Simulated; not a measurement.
# Molecular dynamics of C$_{3}$H$_{9}$F$_{2}$NSi (part 1 of 6)

- system: C$_{3}$H$_{9}$F$_{2}$NSi
- method: RKS B3LYP/6-31G

It belongs to a series of runs on one base structure; here: dynamics from the start. Figures and captions count atoms from 1; the log counts them from 0 in places.

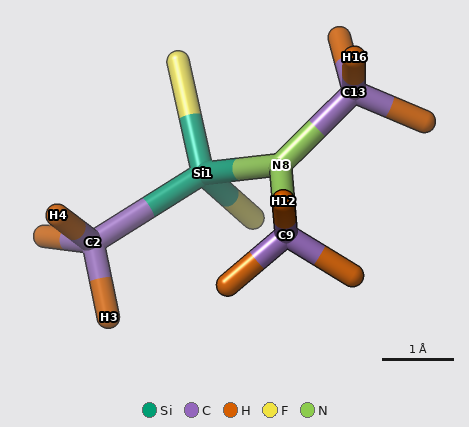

**Figure 1.** The starting structure (stick view, seen at a tilt; atoms are numbered from 1 in the order of the input). Bond lengths as drawn: C–H 1.09 to 1.10 Å, C–N 1.47 Å, C–Si 1.87 Å, F–Si 1.69 to 1.70 Å and N–Si 1.73 Å.

### Input
```yaml
crystal:
  periodic: [false, false, false]
  atoms:
    - { symbol: Si, position_ang: [-0.101563, -0.045806, 0.061839] }
    - { symbol: C, position_ang: [0.140099, -0.01164, 1.920355] }
    - { symbol: H, position_ang: [-0.817161, 0.040792, 2.447755] }
    - { symbol: H, position_ang: [0.68261, -0.899906, 2.256595] }
    - { symbol: H, position_ang: [0.721242, 0.873582, 2.196077] }
    - { symbol: F, position_ang: [1.363403, 0.13791, -0.763174] }
    - { symbol: F, position_ang: [-0.920064, 1.371848, -0.387921] }
    - { symbol: "N", position_ang: [-0.83515, -1.491362, -0.555105] }
    - { symbol: C, position_ang: [-1.738482, -2.331051, 0.235673] }
    - { symbol: H, position_ang: [-1.727486, -2.030445, 1.287791] }
    - { symbol: H, position_ang: [-2.775697, -2.263945, -0.126244] }
    - { symbol: H, position_ang: [-1.426522, -3.383734, 0.18195] }
    - { symbol: C, position_ang: [-0.732456, -1.859328, -1.974764] }
    - { symbol: H, position_ang: [-1.683993, -1.705755, -2.504697] }
    - { symbol: H, position_ang: [0.043109, -1.261459, -2.459833] }
    - { symbol: H, position_ang: [-0.45159, -2.917602, -2.068195] }
basis:
  gaussian: { orbitals: "6-31G" }
hamiltonian:
  xc: b3lyp
md:
  timestep: 0.5
  n_steps: 295
  ensemble: nvt_langevin
  temperature: 1500.0
  initial_velocities: maxwell_boltzmann
  seed: 42960
  friction: 0.005
```

Hardware: 1 thread of Arm Neoverse V2, 24 GiB of memory available, shared host.

Run as:
```bash
dft run input.yaml --threads 1 --pin off --max-ram 2048MiB --backend cpu --events-out ev --progress --plain --runs-dir out
```

### Output
```
Engine: dft, aarch64-unknown-linux-gnu
Functional definition: B3LYP
  parameter a0 = 0.2
  parameter ax = 0.72
  parameter ac = 0.81
  exchange = (1 - a0 - ax)*slater_x + ax*b88_x + a0*exact_x
  correlation = (1 - ac)*vwn_rpa_c + ac*lyp_c
1202 factors; integrals over basis functions are off by at most 1.6e-4 eV
mean field evaluation 1: about -18048.5588 eV, gradient 7.3e1 eV
mean field evaluation 2: about -18040.1039 eV, gradient 9.7e1 eV
mean field evaluation 4: about -18059.8633 eV, gradient 3.1e0 eV
mean field evaluation 8: about -18059.8704 eV, gradient 3.8e-2 eV
mean field -18059.87037820 eV, -663.6879949791 hartree, gradient 3.0e-5 eV, S^2 0.000000; 0 other end points of the search recorded, 0 dependent functions left out
the calculation of the forces begins
reference -18059.87062536 eV, -663.6880040621 hartree; 33, 33 occupied and 52, 52 virtual orbitals, 1202 factors
md step     0: t =     0.00 fs  T =  1406.2 K  F+E_penalty+E_count = -18059.87037820 eV  E_kin = 2.908350 eV  (25 SCF iters)
these checks for a lower state are left out or cut short: starts, cluster_reference, orbital_swaps, neighbouring_geometries, increment
1202 factors; integrals over basis functions are off by at most 1.6e-4 eV
mean field evaluation 16: about -18059.8058 eV, gradient 2.3e0 eV
mean field -18059.81551581 eV, -663.6859788234 hartree, gradient 5.6e-5 eV, S^2 0.000000; 0 other end points of the search recorded, 0 dependent functions left out
the calculation of the forces begins
reference -18059.81576314 eV, -663.6859879128 hartree; 33, 33 occupied and 52, 52 virtual orbitals, 1202 factors
md step     1: t =     0.50 fs  T =  1370.6 K  F+E_penalty+E_count = -18059.81551581 eV  E_kin = 2.834625 eV  (24 SCF iters)
[... from here on the SCF iterations and repeated set-up lines of each step are left out, up to the last step ...]
md step     2: t =     1.00 fs  T =  1318.8 K  F+E_penalty+E_count = -18059.66197955 eV  E_kin = 2.727535 eV  (25 SCF iters)
md step     3: t =     1.50 fs  T =  1261.6 K  F+E_penalty+E_count = -18059.44849164 eV  E_kin = 2.609096 eV  (25 SCF iters)
md step     4: t =     2.00 fs  T =  1166.0 K  F+E_penalty+E_count = -18059.23369037 eV  E_kin = 2.411484 eV  (25 SCF iters)
md step     5: t =     2.50 fs  T =  1062.5 K  F+E_penalty+E_count = -18059.05870293 eV  E_kin = 2.197405 eV  (25 SCF iters)
md step     6: t =     3.00 fs  T =  1025.0 K  F+E_penalty+E_count = -18058.93367122 eV  E_kin = 2.119865 eV  (25 SCF iters)
md step     7: t =     3.50 fs  T =  1003.2 K  F+E_penalty+E_count = -18058.84029958 eV  E_kin = 2.074738 eV  (24 SCF iters)
md step     8: t =     4.00 fs  T =   943.6 K  F+E_penalty+E_count = -18058.76504393 eV  E_kin = 1.951535 eV  (25 SCF iters)
md step     9: t =     4.50 fs  T =   921.4 K  F+E_penalty+E_count = -18058.69573299 eV  E_kin = 1.905601 eV  (25 SCF iters)
md step    10: t =     5.00 fs  T =   911.3 K  F+E_penalty+E_count = -18058.62463600 eV  E_kin = 1.884743 eV  (25 SCF iters)
md step    11: t =     5.50 fs  T =   904.5 K  F+E_penalty+E_count = -18058.55327504 eV  E_kin = 1.870591 eV  (25 SCF iters)
md step    12: t =     6.00 fs  T =   884.1 K  F+E_penalty+E_count = -18058.47679900 eV  E_kin = 1.828438 eV  (25 SCF iters)
md step    13: t =     6.50 fs  T =   865.9 K  F+E_penalty+E_count = -18058.39890139 eV  E_kin = 1.790825 eV  (27 SCF iters)
md step    14: t =     7.00 fs  T =   840.9 K  F+E_penalty+E_count = -18058.33324568 eV  E_kin = 1.739203 eV  (27 SCF iters)
md step    15: t =     7.50 fs  T =   793.6 K  F+E_penalty+E_count = -18058.29435304 eV  E_kin = 1.641339 eV  (27 SCF iters)
md step    16: t =     8.00 fs  T =   811.9 K  F+E_penalty+E_count = -18058.30147776 eV  E_kin = 1.679213 eV  (27 SCF iters)
md step    17: t =     8.50 fs  T =   855.0 K  F+E_penalty+E_count = -18058.36598596 eV  E_kin = 1.768233 eV  (27 SCF iters)
md step    18: t =     9.00 fs  T =   959.8 K  F+E_penalty+E_count = -18058.49256892 eV  E_kin = 1.984990 eV  (27 SCF iters)
md step    19: t =     9.50 fs  T =  1067.0 K  F+E_penalty+E_count = -18058.67014369 eV  E_kin = 2.206799 eV  (26 SCF iters)
md step    20: t =    10.00 fs  T =  1177.1 K  F+E_penalty+E_count = -18058.85461662 eV  E_kin = 2.434437 eV  (25 SCF iters)
md step    21: t =    10.50 fs  T =  1287.6 K  F+E_penalty+E_count = -18058.98843712 eV  E_kin = 2.662916 eV  (25 SCF iters)
md step    22: t =    11.00 fs  T =  1342.7 K  F+E_penalty+E_count = -18059.02469583 eV  E_kin = 2.776999 eV  (25 SCF iters)
md step    23: t =    11.50 fs  T =  1295.7 K  F+E_penalty+E_count = -18058.95080498 eV  E_kin = 2.679703 eV  (25 SCF iters)
md step    24: t =    12.00 fs  T =  1207.7 K  F+E_penalty+E_count = -18058.80401449 eV  E_kin = 2.497782 eV  (25 SCF iters)
md step    25: t =    12.50 fs  T =  1106.1 K  F+E_penalty+E_count = -18058.64472878 eV  E_kin = 2.287684 eV  (25 SCF iters)
md step    26: t =    13.00 fs  T =  1049.9 K  F+E_penalty+E_count = -18058.52825803 eV  E_kin = 2.171282 eV  (24 SCF iters)
md step    27: t =    13.50 fs  T =  1059.8 K  F+E_penalty+E_count = -18058.48525781 eV  E_kin = 2.191793 eV  (25 SCF iters)
md step    28: t =    14.00 fs  T =  1050.7 K  F+E_penalty+E_count = -18058.50202632 eV  E_kin = 2.172985 eV  (25 SCF iters)
md step    29: t =    14.50 fs  T =  1086.8 K  F+E_penalty+E_count = -18058.53273866 eV  E_kin = 2.247700 eV  (24 SCF iters)
md step    30: t =    15.00 fs  T =  1093.6 K  F+E_penalty+E_count = -18058.54317672 eV  E_kin = 2.261674 eV  (25 SCF iters)
md step    31: t =    15.50 fs  T =  1064.1 K  F+E_penalty+E_count = -18058.52431453 eV  E_kin = 2.200678 eV  (25 SCF iters)
md step    32: t =    16.00 fs  T =  1018.3 K  F+E_penalty+E_count = -18058.47764567 eV  E_kin = 2.106042 eV  (25 SCF iters)
md step    33: t =    16.50 fs  T =   945.5 K  F+E_penalty+E_count = -18058.41120318 eV  E_kin = 1.955452 eV  (25 SCF iters)
md step    34: t =    17.00 fs  T =   884.1 K  F+E_penalty+E_count = -18058.34041518 eV  E_kin = 1.828418 eV  (25 SCF iters)
md step    35: t =    17.50 fs  T =   846.8 K  F+E_penalty+E_count = -18058.28160725 eV  E_kin = 1.751391 eV  (25 SCF iters)
md step    36: t =    18.00 fs  T =   839.2 K  F+E_penalty+E_count = -18058.23442026 eV  E_kin = 1.735702 eV  (25 SCF iters)
md step    37: t =    18.50 fs  T =   833.8 K  F+E_penalty+E_count = -18058.20966167 eV  E_kin = 1.724379 eV  (25 SCF iters)
md step    38: t =    19.00 fs  T =   864.1 K  F+E_penalty+E_count = -18058.22906147 eV  E_kin = 1.787028 eV  (25 SCF iters)
md step    39: t =    19.50 fs  T =   907.4 K  F+E_penalty+E_count = -18058.29172132 eV  E_kin = 1.876671 eV  (24 SCF iters)
md step    40: t =    20.00 fs  T =   935.4 K  F+E_penalty+E_count = -18058.38110008 eV  E_kin = 1.934469 eV  (27 SCF iters)
md step    41: t =    20.50 fs  T =  1009.7 K  F+E_penalty+E_count = -18058.48694696 eV  E_kin = 2.088315 eV  (25 SCF iters)
md step    42: t =    21.00 fs  T =  1050.1 K  F+E_penalty+E_count = -18058.59884076 eV  E_kin = 2.171796 eV  (25 SCF iters)
md step    43: t =    21.50 fs  T =  1095.4 K  F+E_penalty+E_count = -18058.68981419 eV  E_kin = 2.265513 eV  (25 SCF iters)
md step    44: t =    22.00 fs  T =  1148.9 K  F+E_penalty+E_count = -18058.73559245 eV  E_kin = 2.376149 eV  (25 SCF iters)
md step    45: t =    22.50 fs  T =  1151.7 K  F+E_penalty+E_count = -18058.71833568 eV  E_kin = 2.381883 eV  (25 SCF iters)
md step    46: t =    23.00 fs  T =  1136.1 K  F+E_penalty+E_count = -18058.63058555 eV  E_kin = 2.349578 eV  (25 SCF iters)
md step    47: t =    23.50 fs  T =  1066.0 K  F+E_penalty+E_count = -18058.48179064 eV  E_kin = 2.204718 eV  (25 SCF iters)
md step    48: t =    24.00 fs  T =   974.4 K  F+E_penalty+E_count = -18058.30699949 eV  E_kin = 2.015137 eV  (25 SCF iters)
md step    49: t =    24.50 fs  T =   903.3 K  F+E_penalty+E_count = -18058.16448879 eV  E_kin = 1.868239 eV  (25 SCF iters)
md step    50: t =    25.00 fs  T =   840.5 K  F+E_penalty+E_count = -18058.08360500 eV  E_kin = 1.738229 eV  (25 SCF iters)
md step    51: t =    25.50 fs  T =   819.5 K  F+E_penalty+E_count = -18058.05290230 eV  E_kin = 1.694791 eV  (25 SCF iters)
md step    52: t =    26.00 fs  T =   804.4 K  F+E_penalty+E_count = -18058.05147475 eV  E_kin = 1.663615 eV  (25 SCF iters)
md step    53: t =    26.50 fs  T =   809.8 K  F+E_penalty+E_count = -18058.05558416 eV  E_kin = 1.674716 eV  (25 SCF iters)
md step    54: t =    27.00 fs  T =   756.6 K  F+E_penalty+E_count = -18058.05022438 eV  E_kin = 1.564868 eV  (25 SCF iters)
md step    55: t =    27.50 fs  T =   736.2 K  F+E_penalty+E_count = -18058.04167768 eV  E_kin = 1.522593 eV  (24 SCF iters)
md step    56: t =    28.00 fs  T =   740.9 K  F+E_penalty+E_count = -18058.03658070 eV  E_kin = 1.532399 eV  (26 SCF iters)
md step    57: t =    28.50 fs  T =   738.2 K  F+E_penalty+E_count = -18058.03786272 eV  E_kin = 1.526770 eV  (26 SCF iters)
md step    58: t =    29.00 fs  T =   754.1 K  F+E_penalty+E_count = -18058.05795402 eV  E_kin = 1.559577 eV  (26 SCF iters)
md step    59: t =    29.50 fs  T =   763.6 K  F+E_penalty+E_count = -18058.10561355 eV  E_kin = 1.579165 eV  (26 SCF iters)
md step    60: t =    30.00 fs  T =   785.0 K  F+E_penalty+E_count = -18058.18629321 eV  E_kin = 1.623468 eV  (25 SCF iters)
md step    61: t =    30.50 fs  T =   824.6 K  F+E_penalty+E_count = -18058.29507902 eV  E_kin = 1.705500 eV  (26 SCF iters)
md step    62: t =    31.00 fs  T =   920.2 K  F+E_penalty+E_count = -18058.42205334 eV  E_kin = 1.903097 eV  (27 SCF iters)
md step    63: t =    31.50 fs  T =  1003.0 K  F+E_penalty+E_count = -18058.55662822 eV  E_kin = 2.074338 eV  (26 SCF iters)
md step    64: t =    32.00 fs  T =  1053.6 K  F+E_penalty+E_count = -18058.67538284 eV  E_kin = 2.178924 eV  (26 SCF iters)
md step    65: t =    32.50 fs  T =  1116.0 K  F+E_penalty+E_count = -18058.75597108 eV  E_kin = 2.308126 eV  (26 SCF iters)
md step    66: t =    33.00 fs  T =  1113.8 K  F+E_penalty+E_count = -18058.78773201 eV  E_kin = 2.303521 eV  (26 SCF iters)
md step    67: t =    33.50 fs  T =  1105.9 K  F+E_penalty+E_count = -18058.76309231 eV  E_kin = 2.287167 eV  (26 SCF iters)
md step    68: t =    34.00 fs  T =  1074.0 K  F+E_penalty+E_count = -18058.67611434 eV  E_kin = 2.221210 eV  (26 SCF iters)
md step    69: t =    34.50 fs  T =   988.7 K  F+E_penalty+E_count = -18058.54228475 eV  E_kin = 2.044888 eV  (26 SCF iters)
md step    70: t =    35.00 fs  T =   962.1 K  F+E_penalty+E_count = -18058.39067816 eV  E_kin = 1.989673 eV  (26 SCF iters)
md step    71: t =    35.50 fs  T =   863.4 K  F+E_penalty+E_count = -18058.25349367 eV  E_kin = 1.785572 eV  (26 SCF iters)
md step    72: t =    36.00 fs  T =   810.3 K  F+E_penalty+E_count = -18058.16140676 eV  E_kin = 1.675917 eV  (26 SCF iters)
md step    73: t =    36.50 fs  T =   773.9 K  F+E_penalty+E_count = -18058.10669117 eV  E_kin = 1.600550 eV  (25 SCF iters)
md step    74: t =    37.00 fs  T =   782.5 K  F+E_penalty+E_count = -18058.07441115 eV  E_kin = 1.618261 eV  (25 SCF iters)
md step    75: t =    37.50 fs  T =   820.4 K  F+E_penalty+E_count = -18058.06004420 eV  E_kin = 1.696678 eV  (25 SCF iters)
md step    76: t =    38.00 fs  T =   817.6 K  F+E_penalty+E_count = -18058.05631113 eV  E_kin = 1.690848 eV  (25 SCF iters)
md step    77: t =    38.50 fs  T =   836.2 K  F+E_penalty+E_count = -18058.05549026 eV  E_kin = 1.729340 eV  (25 SCF iters)
md step    78: t =    39.00 fs  T =   834.9 K  F+E_penalty+E_count = -18058.05889634 eV  E_kin = 1.726747 eV  (25 SCF iters)
md step    79: t =    39.50 fs  T =   826.3 K  F+E_penalty+E_count = -18058.07493068 eV  E_kin = 1.709021 eV  (25 SCF iters)
md step    80: t =    40.00 fs  T =   840.8 K  F+E_penalty+E_count = -18058.11189016 eV  E_kin = 1.738951 eV  (24 SCF iters)
md step    81: t =    40.50 fs  T =   859.5 K  F+E_penalty+E_count = -18058.17403771 eV  E_kin = 1.777605 eV  (25 SCF iters)
md step    82: t =    41.00 fs  T =   906.6 K  F+E_penalty+E_count = -18058.26303118 eV  E_kin = 1.875046 eV  (25 SCF iters)
md step    83: t =    41.50 fs  T =   970.5 K  F+E_penalty+E_count = -18058.37670040 eV  E_kin = 2.007125 eV  (25 SCF iters)
md step    84: t =    42.00 fs  T =  1052.0 K  F+E_penalty+E_count = -18058.50340024 eV  E_kin = 2.175754 eV  (27 SCF iters)
md step    85: t =    42.50 fs  T =  1114.5 K  F+E_penalty+E_count = -18058.62299509 eV  E_kin = 2.304877 eV  (25 SCF iters)
md step    86: t =    43.00 fs  T =  1140.2 K  F+E_penalty+E_count = -18058.71728615 eV  E_kin = 2.358209 eV  (25 SCF iters)
md step    87: t =    43.50 fs  T =  1195.3 K  F+E_penalty+E_count = -18058.78346128 eV  E_kin = 2.472093 eV  (25 SCF iters)
md step    88: t =    44.00 fs  T =  1254.3 K  F+E_penalty+E_count = -18058.81271256 eV  E_kin = 2.594022 eV  (25 SCF iters)
md step    89: t =    44.50 fs  T =  1262.5 K  F+E_penalty+E_count = -18058.79657600 eV  E_kin = 2.611088 eV  (25 SCF iters)
md step    90: t =    45.00 fs  T =  1230.2 K  F+E_penalty+E_count = -18058.73513070 eV  E_kin = 2.544168 eV  (25 SCF iters)
md step    91: t =    45.50 fs  T =  1173.2 K  F+E_penalty+E_count = -18058.63399798 eV  E_kin = 2.426457 eV  (25 SCF iters)
md step    92: t =    46.00 fs  T =  1132.5 K  F+E_penalty+E_count = -18058.50904026 eV  E_kin = 2.342187 eV  (25 SCF iters)
md step    93: t =    46.50 fs  T =  1059.0 K  F+E_penalty+E_count = -18058.37631236 eV  E_kin = 2.190145 eV  (25 SCF iters)
md step    94: t =    47.00 fs  T =  1041.6 K  F+E_penalty+E_count = -18058.26024504 eV  E_kin = 2.154183 eV  (25 SCF iters)
md step    95: t =    47.50 fs  T =   980.2 K  F+E_penalty+E_count = -18058.18183259 eV  E_kin = 2.027179 eV  (25 SCF iters)
md step    96: t =    48.00 fs  T =   934.2 K  F+E_penalty+E_count = -18058.12858347 eV  E_kin = 1.931982 eV  (25 SCF iters)
md step    97: t =    48.50 fs  T =   896.6 K  F+E_penalty+E_count = -18058.07590062 eV  E_kin = 1.854230 eV  (25 SCF iters)
md step    98: t =    49.00 fs  T =   824.7 K  F+E_penalty+E_count = -18058.01063639 eV  E_kin = 1.705657 eV  (25 SCF iters)
md step    99: t =    49.50 fs  T =   788.1 K  F+E_penalty+E_count = -18057.93417724 eV  E_kin = 1.629876 eV  (24 SCF iters)
md step   100: t =    50.00 fs  T =   755.3 K  F+E_penalty+E_count = -18057.86567902 eV  E_kin = 1.561998 eV  (25 SCF iters)
md step   101: t =    50.50 fs  T =   711.7 K  F+E_penalty+E_count = -18057.82527785 eV  E_kin = 1.471876 eV  (24 SCF iters)
md step   102: t =    51.00 fs  T =   712.9 K  F+E_penalty+E_count = -18057.82259884 eV  E_kin = 1.474427 eV  (25 SCF iters)
md step   103: t =    51.50 fs  T =   707.5 K  F+E_penalty+E_count = -18057.85770713 eV  E_kin = 1.463149 eV  (25 SCF iters)
md step   104: t =    52.00 fs  T =   751.1 K  F+E_penalty+E_count = -18057.93171174 eV  E_kin = 1.553300 eV  (25 SCF iters)
md step   105: t =    52.50 fs  T =   799.7 K  F+E_penalty+E_count = -18058.04266646 eV  E_kin = 1.653993 eV  (25 SCF iters)
md step   106: t =    53.00 fs  T =   822.2 K  F+E_penalty+E_count = -18058.17316002 eV  E_kin = 1.700499 eV  (26 SCF iters)
md step   107: t =    53.50 fs  T =   924.7 K  F+E_penalty+E_count = -18058.30508399 eV  E_kin = 1.912522 eV  (25 SCF iters)
md step   108: t =    54.00 fs  T =  1010.9 K  F+E_penalty+E_count = -18058.42021600 eV  E_kin = 2.090668 eV  (25 SCF iters)
md step   109: t =    54.50 fs  T =  1020.3 K  F+E_penalty+E_count = -18058.50605865 eV  E_kin = 2.110101 eV  (25 SCF iters)
md step   110: t =    55.00 fs  T =   976.6 K  F+E_penalty+E_count = -18058.55536787 eV  E_kin = 2.019742 eV  (25 SCF iters)
md step   111: t =    55.50 fs  T =  1050.3 K  F+E_penalty+E_count = -18058.57055406 eV  E_kin = 2.172205 eV  (25 SCF iters)
md step   112: t =    56.00 fs  T =  1048.8 K  F+E_penalty+E_count = -18058.55103121 eV  E_kin = 2.169079 eV  (25 SCF iters)
md step   113: t =    56.50 fs  T =   994.6 K  F+E_penalty+E_count = -18058.50967410 eV  E_kin = 2.057084 eV  (25 SCF iters)
md step   114: t =    57.00 fs  T =   959.4 K  F+E_penalty+E_count = -18058.46660744 eV  E_kin = 1.984179 eV  (25 SCF iters)
md step   115: t =    57.50 fs  T =   937.4 K  F+E_penalty+E_count = -18058.43138910 eV  E_kin = 1.938724 eV  (25 SCF iters)
md step   116: t =    58.00 fs  T =   941.1 K  F+E_penalty+E_count = -18058.41022395 eV  E_kin = 1.946422 eV  (25 SCF iters)
md step   117: t =    58.50 fs  T =   925.6 K  F+E_penalty+E_count = -18058.40421003 eV  E_kin = 1.914296 eV  (25 SCF iters)
md step   118: t =    59.00 fs  T =   985.7 K  F+E_penalty+E_count = -18058.41396018 eV  E_kin = 2.038500 eV  (25 SCF iters)
md step   119: t =    59.50 fs  T =  1011.2 K  F+E_penalty+E_count = -18058.42880334 eV  E_kin = 2.091228 eV  (25 SCF iters)
md step   120: t =    60.00 fs  T =  1006.7 K  F+E_penalty+E_count = -18058.43672079 eV  E_kin = 2.082058 eV  (25 SCF iters)
md step   121: t =    60.50 fs  T =   996.2 K  F+E_penalty+E_count = -18058.43386622 eV  E_kin = 2.060313 eV  (25 SCF iters)
md step   122: t =    61.00 fs  T =   961.6 K  F+E_penalty+E_count = -18058.41969267 eV  E_kin = 1.988658 eV  (25 SCF iters)
md step   123: t =    61.50 fs  T =   960.7 K  F+E_penalty+E_count = -18058.40341602 eV  E_kin = 1.986854 eV  (25 SCF iters)
md step   124: t =    62.00 fs  T =   963.3 K  F+E_penalty+E_count = -18058.39255284 eV  E_kin = 1.992277 eV  (25 SCF iters)
md step   125: t =    62.50 fs  T =   943.4 K  F+E_penalty+E_count = -18058.39040771 eV  E_kin = 1.951106 eV  (25 SCF iters)
md step   126: t =    63.00 fs  T =   975.5 K  F+E_penalty+E_count = -18058.40245415 eV  E_kin = 2.017517 eV  (25 SCF iters)
md step   127: t =    63.50 fs  T =   972.4 K  F+E_penalty+E_count = -18058.43326868 eV  E_kin = 2.011069 eV  (25 SCF iters)
md step   128: t =    64.00 fs  T =  1000.0 K  F+E_penalty+E_count = -18058.48266370 eV  E_kin = 2.068127 eV  (25 SCF iters)
md step   129: t =    64.50 fs  T =  1106.8 K  F+E_penalty+E_count = -18058.55056737 eV  E_kin = 2.289038 eV  (25 SCF iters)
md step   130: t =    65.00 fs  T =  1151.3 K  F+E_penalty+E_count = -18058.61679079 eV  E_kin = 2.380999 eV  (25 SCF iters)
md step   131: t =    65.50 fs  T =  1187.3 K  F+E_penalty+E_count = -18058.65325891 eV  E_kin = 2.455621 eV  (25 SCF iters)
md step   132: t =    66.00 fs  T =  1244.5 K  F+E_penalty+E_count = -18058.64712792 eV  E_kin = 2.573897 eV  (25 SCF iters)
md step   133: t =    66.50 fs  T =  1213.4 K  F+E_penalty+E_count = -18058.58790703 eV  E_kin = 2.509503 eV  (25 SCF iters)
md step   134: t =    67.00 fs  T =  1184.7 K  F+E_penalty+E_count = -18058.47725551 eV  E_kin = 2.450111 eV  (25 SCF iters)
md step   135: t =    67.50 fs  T =  1064.4 K  F+E_penalty+E_count = -18058.33929287 eV  E_kin = 2.201297 eV  (24 SCF iters)
md step   136: t =    68.00 fs  T =   989.7 K  F+E_penalty+E_count = -18058.20878720 eV  E_kin = 2.046869 eV  (24 SCF iters)
md step   137: t =    68.50 fs  T =   991.8 K  F+E_penalty+E_count = -18058.11703846 eV  E_kin = 2.051158 eV  (24 SCF iters)
md step   138: t =    69.00 fs  T =  1017.5 K  F+E_penalty+E_count = -18058.08587302 eV  E_kin = 2.104290 eV  (25 SCF iters)
md step   139: t =    69.50 fs  T =  1045.7 K  F+E_penalty+E_count = -18058.10949995 eV  E_kin = 2.162640 eV  (25 SCF iters)
md step   140: t =    70.00 fs  T =  1074.8 K  F+E_penalty+E_count = -18058.17125210 eV  E_kin = 2.222839 eV  (25 SCF iters)
md step   141: t =    70.50 fs  T =  1124.6 K  F+E_penalty+E_count = -18058.24141187 eV  E_kin = 2.325753 eV  (25 SCF iters)
md step   142: t =    71.00 fs  T =  1155.4 K  F+E_penalty+E_count = -18058.28604034 eV  E_kin = 2.389539 eV  (25 SCF iters)
md step   143: t =    71.50 fs  T =  1137.3 K  F+E_penalty+E_count = -18058.28875997 eV  E_kin = 2.352177 eV  (25 SCF iters)
md step   144: t =    72.00 fs  T =  1115.9 K  F+E_penalty+E_count = -18058.26267779 eV  E_kin = 2.307788 eV  (25 SCF iters)
md step   145: t =    72.50 fs  T =  1102.3 K  F+E_penalty+E_count = -18058.24561665 eV  E_kin = 2.279809 eV  (24 SCF iters)
```

The B3LYP/6-31G dynamics run behind this (16 atoms in its input) took 29 min of wall time on one thread of Arm Neoverse V2. The machine was shared with other jobs. The program was a development build.
